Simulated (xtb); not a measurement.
## BSiH4OF: geometry relaxation (part 1 of 3)

- system: BSiH4OF
- method: GFN2-xTB (xtb 6.7.1 later snapshot)

The geometry comes from this level: PBE0-D4/def2-TZVP.

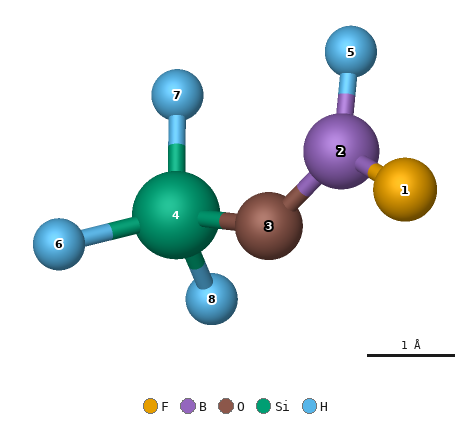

**Figure 1.** The starting structure (ball-and-stick view, seen at a tilt; atoms are numbered from 1 in the order of the input).

Input file (input.xyz)
```
8

F     -1.599400    -1.699200     1.426100
B     -0.685400    -0.787600     1.133000
O     -0.487500    -0.477100    -0.157600
Si     0.521000     0.572800    -0.945400
H     -0.075300    -0.278500     2.029800
H     -0.317100     1.531000    -1.702400
H      1.370700     1.295700     0.034600
H      1.365000    -0.214300    -1.873700
```

Run on 1 thread of Arm Neoverse V1, 24 GiB of memory available, shared host.

Launched with:
```bash
xtb input.xyz --chrg 0 --uhf 0 --gfn2 -o vtight > input.out
```

Output
```
* xtb version 6.7.1
   ID    Z sym.   atoms
    1    9 F      1
    2    5 B      2
    3    8 O      3
    4   14 Si     4
    5    1 H      5-8

           -------------------------------------------------
          |                Calculation Setup                |
           -------------------------------------------------

          program call               : xtb input.xyz --chrg 0 --uhf 0 --gfn2 -o vtight
          coordinate file            : input.xyz
          omp threads                :                     1

           -------------------------------------------------
          |                 G F N 2 - x T B                 |
           -------------------------------------------------

      * Hamiltonian:
        H0-scaling (s, p, d)           1.850000    2.230000    2.230000
        zeta-weighting                 0.500000
      * Dispersion:
        s8                             2.700000
        a1                             0.520000
        a2                             5.000000
        s9                             5.000000
      * Repulsion:
        kExp                           1.500000    1.000000
        rExp                           1.000000
      * Coulomb:
        alpha                          2.000000
        third order                    shell-resolved
        anisotropic                    true
        a3                             3.000000
        a5                             4.000000
        cn-shift                       1.200000
        cn-exp                         4.000000
        max-rad                        5.000000

          ...................................................
          :                      SETUP                      :
          :.................................................:
          :  # basis functions                  26          :
          :  # atomic orbitals                  25          :
          :  # shells                           13          :
          :  # electrons                        24          :
          :  max. iterations                   250          :
          :  Hamiltonian                  GFN2-xTB          :
          :  restarted?                      false          :
          :  GBSA solvation                  false          :
          :  PC potential                    false          :
          :  electronic temp.          300.0000000     K    :
          :  accuracy                    1.0000000          :
          :  -> integral cutoff          0.2500000E+02      :
          :  -> integral neglect         0.1000000E-07      :
          :  -> SCF convergence          0.1000000E-05 Eh   :
          :  -> wf. convergence          0.1000000E-03 e    :
          :  Broyden damping             0.4000000          :
          :  net charge                          0          :
          :  unpaired electrons                  0          :
          ...................................................

 iter      E             dE          RMSdq      gap      omega  full diag
   1    -13.8310323 -0.138310E+02  0.959E+00    7.02       0.0  T
   2    -14.0165599 -0.185528E+00  0.614E+00    5.37       1.0  T
   3    -14.0238907 -0.733084E-02  0.298E+00    5.99       1.0  T
   4    -14.0259978 -0.210708E-02  0.148E+00    5.43       1.0  T
   5    -14.0297990 -0.380122E-02  0.450E-01    5.91       1.0  T
   6    -14.0301128 -0.313832E-03  0.185E-01    5.82       1.0  T
   7    -14.0300502  0.626780E-04  0.104E-01    5.77       1.0  T
   8    -14.0301155 -0.653222E-04  0.288E-02    5.82       1.2  T
   9    -14.0301198 -0.435312E-05  0.783E-03    5.82       4.5  T
  10    -14.0301199 -0.919470E-07  0.227E-03    5.82      15.6  T
  11    -14.0301199  0.355104E-08  0.110E-03    5.82      32.0  T
  12    -14.0301199 -0.788567E-08  0.220E-04    5.82     160.6  T
  13    -14.0301199 -0.240620E-09  0.595E-05    5.82     594.3  T

   *** convergence criteria satisfied after 13 iterations ***

         #    Occupation            Energy/Eh            Energy/eV
      -------------------------------------------------------------
         1        2.0000           -0.8083725             -21.9969
       ...           ...                  ...                  ...
         6        2.0000           -0.5344218             -14.5424
         7        2.0000           -0.5330257             -14.5044
         8        2.0000           -0.4979084             -13.5488
         9        2.0000           -0.4879432             -13.2776
        10        2.0000           -0.4543429             -12.3633
        11        2.0000           -0.4370955             -11.8940
        12        2.0000           -0.4359456             -11.8627 (HOMO)
        13                         -0.2221379              -6.0447 (LUMO)
        14                         -0.1990237              -5.4157
        15                         -0.1851969              -5.0395
        16                         -0.1830790              -4.9818
        17                         -0.0461309              -1.2553
       ...                                ...                  ...
        25                          0.7268381              19.7783
      -------------------------------------------------------------
                  HL-Gap            0.2138077 Eh            5.8180 eV
             Fermi-level           -0.3290417 Eh           -8.9537 eV

 SCC (total)                   0 d,  0 h,  0 min,  0.004 sec
 SCC setup                      ...        0 min,  0.000 sec (  1.634%)
 Dispersion                     ...        0 min,  0.000 sec (  0.739%)
 classical contributions        ...        0 min,  0.000 sec (  0.182%)
 integral evaluation            ...        0 min,  0.000 sec ( 12.764%)
 iterations                     ...        0 min,  0.002 sec ( 61.083%)
 molecular gradient             ...        0 min,  0.001 sec ( 21.903%)
 printout                       ...        0 min,  0.000 sec (  1.370%)

         :::::::::::::::::::::::::::::::::::::::::::::::::::::
         ::                     SUMMARY                     ::
         :::::::::::::::::::::::::::::::::::::::::::::::::::::
         :: total energy             -13.956501873690 Eh    ::
         :: gradient norm              0.027244512766 Eh/a0 ::
         :: HOMO-LUMO gap              5.818002728513 eV    ::
         ::.................................................::
         :: SCC energy               -14.030118761340 Eh    ::
         :: -> isotropic ES            0.071931131910 Eh    ::
         :: -> anisotropic ES         -0.000953382327 Eh    ::
         :: -> anisotropic XC         -0.003170829287 Eh    ::
         :: -> dispersion             -0.003580386469 Eh    ::
         :: repulsion energy           0.073616887650 Eh    ::
         :: add. restraining           0.000000000000 Eh    ::
         :: total charge               0.000000000000 e     ::
         :::::::::::::::::::::::::::::::::::::::::::::::::::::

      -----------------------------------------------------------
     |                   =====================                   |
     |                        A N C O P T                        |
     |                   =====================                   |
     |               Approximate Normal Coordinate               |
     |                Rational Function Optimizer                |
      -----------------------------------------------------------

          ...................................................
          :                      SETUP                      :
          :.................................................:
          :   optimization level         verytight          :
          :   max. optcycles                   200          :
          :   ANC micro-cycles                  20          :
          :   degrees of freedom                18          :
          :.................................................:
          :   RF solver                   davidson          :
          :   write xtbopt.log                true          :
          :   linear?                        false          :
          :   energy convergence         0.1000000E-06 Eh   :
          :   grad. convergence          0.2000000E-03 Eh/α :
          :   maximum RF displ.          1.0000000          :
          :   Hlow (freq-cutoff)         0.1000000E-01      :
          :   Hmax (freq-cutoff)         5.0000000          :
          :   S6 in model hess.         20.0000000          :
          ...................................................

generating ANC from exact Hessian ...
Using Lindh-Hessian (1995)
 Shifting diagonal of input Hessian by    7.0684981323707440E-003
 Lowest  eigenvalues of input Hessian
    0.000000    0.000000    0.000000    0.000000    0.000000    0.000000
    0.010000    0.019729    0.021877    0.027235    0.027935    0.038862
    0.040958    0.063787    0.113976    0.158811    0.210389    0.306680
 Highest eigenvalues
    0.438945    0.584752    0.601390    1.223715    1.533960    1.998818

........................................................................
.............................. CYCLE    1 ..............................
........................................................................

 iter      E             dE          RMSdq      gap      omega  full diag
   1    -14.0301199 -0.140301E+02  0.342E-05    5.82       0.0  T
   2    -14.0301199 -0.700062E-11  0.143E-05    5.82    2469.6  T
   3    -14.0301199 -0.712319E-12  0.642E-06    5.82    5510.1  T
     SCC iter.                  ...        0 min,  0.001 sec
     gradient                   ...        0 min,  0.001 sec
 * total energy  :   -13.9565019 Eh     change       -0.9395151E-11 Eh
   gradient norm :     0.0272447 Eh/α   predicted     0.0000000E+00 (-100.00%)
   displ. norm   :     0.2270864 α      lambda       -0.3522561E-02
   maximum displ.:     0.1699781 α      in ANC's #6, #4, #3, ...

........................................................................
.............................. CYCLE    2 ..............................
........................................................................

 iter      E             dE          RMSdq      gap      omega  full diag
   1    -14.0399589 -0.140400E+02  0.713E-01    5.92       0.0  T
   2    -14.0399851 -0.261735E-04  0.480E-01    5.95       1.0  T
   3    -14.0399894 -0.425276E-05  0.800E-02    5.95       1.0  T
   4    -14.0399933 -0.394474E-05  0.339E-02    5.97       1.0  T
   5    -14.0399946 -0.128550E-05  0.158E-02    5.96       2.2  T
   6    -14.0399947 -0.131511E-06  0.515E-03    5.96       6.9  T
   7    -14.0399947 -0.702368E-08  0.213E-03    5.96      16.6  T
   8    -14.0399947 -0.435412E-08  0.572E-04    5.96      61.8  T
   9    -14.0399947 -0.125386E-09  0.146E-04    5.96     242.2  T
     SCC iter.                  ...        0 min,  0.001 sec
     gradient                   ...        0 min,  0.001 sec
 * total energy  :   -13.9589218 Eh     change       -0.2419947E-02 Eh
   gradient norm :     0.0158118 Eh/α   predicted    -0.1852106E-02 ( -23.47%)
   displ. norm   :     0.1992636 α      lambda       -0.1290129E-02
   maximum displ.:     0.1489511 α      in ANC's #3, #6, #4, ...

........................................................................
.............................. CYCLE    3 ..............................
........................................................................

 iter      E             dE          RMSdq      gap      omega  full diag
   1    -14.0460500 -0.140461E+02  0.515E-01    6.00       0.0  T
   2    -14.0460671 -0.171118E-04  0.346E-01    6.01       1.0  T
   3    -14.0460698 -0.263863E-05  0.542E-02    6.01       1.0  T
   4    -14.0460707 -0.886603E-06  0.188E-02    6.02       1.9  T
   5    -14.0460708 -0.174454E-06  0.853E-03    6.01       4.1  T
   6    -14.0460709 -0.463945E-07  0.253E-03    6.01      14.0  T
   7    -14.0460709 -0.745123E-09  0.136E-03    6.01      25.9  T
   8    -14.0460709 -0.210587E-08  0.370E-04    6.01      95.6  T
   9    -14.0460709 -0.500808E-10  0.106E-04    6.01     333.1  T
     SCC iter.                  ...        0 min,  0.001 sec
     gradient                   ...        0 min,  0.001 sec
 * total energy  :   -13.9597848 Eh     change       -0.8629683E-03 Eh
   gradient norm :     0.0091369 Eh/α   predicted    -0.6706760E-03 ( -22.28%)
   displ. norm   :     0.2014102 α      lambda       -0.6200484E-03
   maximum displ.:     0.1806276 α      in ANC's #3, #4, #8, ...

........................................................................
.............................. CYCLE    4 ..............................
........................................................................

 iter      E             dE          RMSdq      gap      omega  full diag
   1    -14.0477351 -0.140477E+02  0.385E-01    5.99       0.0  T
   2    -14.0477412 -0.615136E-05  0.251E-01    5.98       1.0  T
   3    -14.0477420 -0.779478E-06  0.366E-02    5.99       1.0  T
   4    -14.0477427 -0.699671E-06  0.154E-02    5.99       2.3  T
   5    -14.0477429 -0.186085E-06  0.574E-03    5.99       6.2  T
   6    -14.0477429 -0.264342E-07  0.122E-03    5.99      29.1  T
   7    -14.0477429 -0.111570E-08  0.300E-04    5.99     117.8  T
   8    -14.0477429 -0.856453E-10  0.113E-04    5.99     312.5  T
     SCC iter.                  ...        0 min,  0.001 sec
     gradient                   ...        0 min,  0.001 sec
 * total energy  :   -13.9602570 Eh     change       -0.4722065E-03 Eh
   gradient norm :     0.0071781 Eh/α   predicted    -0.3225983E-03 ( -31.68%)
   displ. norm   :     0.3222632 α      lambda       -0.7717355E-03
   maximum displ.:     0.2918700 α      in ANC's #3, #8, #4, ...

........................................................................
.............................. CYCLE    5 ..............................
........................................................................
```

Time and hardware: the xtb run behind this (8 atoms in its input) took 0.06 s of wall time on one thread of Arm Neoverse V1. The machine was shared, so the time is rough.
